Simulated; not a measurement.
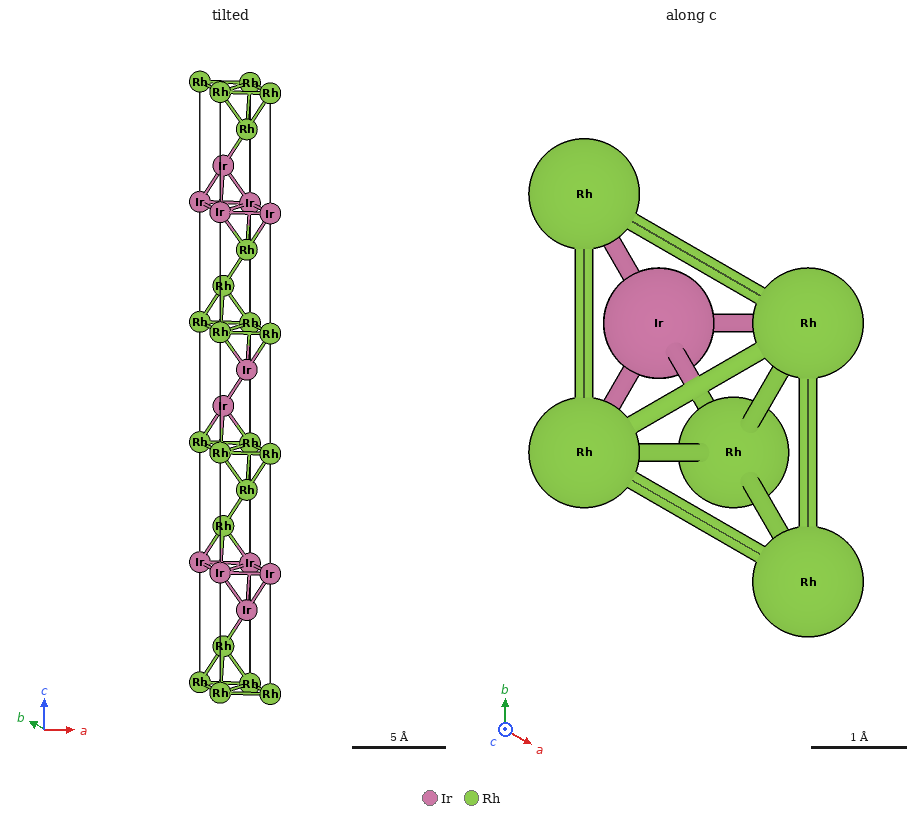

A ball-and-stick rendering, viewed slightly off an axis and along the c axis. One conventional unit cell is framed, with atoms on its boundary repeated. Cell: a = 2.72 Å, b = 2.72 Å, c = 33.30 Å, α = 90.00°, β = 90.00°, γ = 120.00°.

The model was built from a structure type filled with these elements by a generator (whether the compound takes this form wasn't checked). Earlier steps of the study, as a rule a relaxation of our own, may have changed the cell and positions, so they can lie some per cent off the listed ones. The program was used for an electronic-structure calculation on it.

Q: Notes on the structure:

A: The structure is one of Ir$_{2}$Rh$_{3}$. Its lattice is rhombohedral (trigonal R), its space group R-3m (No. 166). It has 15 atoms to the cell (6 Ir, 9 Rh). Around each Ir lie nine Ir and three Rh in a cuboctahedral arrangement (about 2.7 Å to Ir, 2.7 Å to Rh). Rh takes two kinds of site: 6c with nine Rh and three Ir in a cuboctahedral arrangement (about 2.7 Å to Rh, 2.7 Å to Ir); 3a with twelve Rh in a cuboctahedral arrangement at about 2.7 Å. The bonds build a three-dimensional framework.

The calculation used DFT PBE, scalar-relativistic, plane waves, PAW, with 420 eV cutoff, k-points about 0.15 Å⁻¹ apart, Gaussian smearing of 0.1 eV, no spin polarisation.

Q: Classify it as metallic or gapped, with the value.

A: A metal: bands cross the Fermi level.

Q: How charged are the atoms, by the Bader scheme?

A: Ir -0.03 e; Rh -0.01 to +0.04 e.

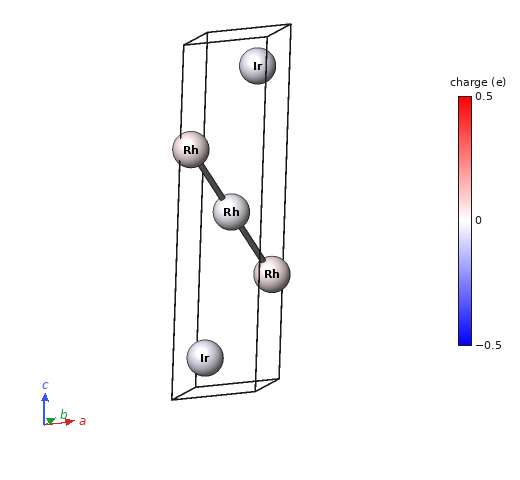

The atoms coloured by those charges. The run's cell of 5 atoms is drawn in a reduced setting, so axes and origin can differ from the first picture.

Q: Does the calculation find this structure at rest?

A: Yes. All forces vanish to within 0.01 eV/Å. The pressure is 0.0 GPa, close to zero.

The PBE single point behind this (5 atoms in its input) took 84 s of wall time on 4 threads of Arm Neoverse V2, with a peak memory of 2.5 GiB. The command was `dft run input.yaml --threads 4 --pin off --max-ram 8192MiB --backend cpu --events-out ev --progress --plain --runs-dir out`. The host was shared, and the program was a development build.
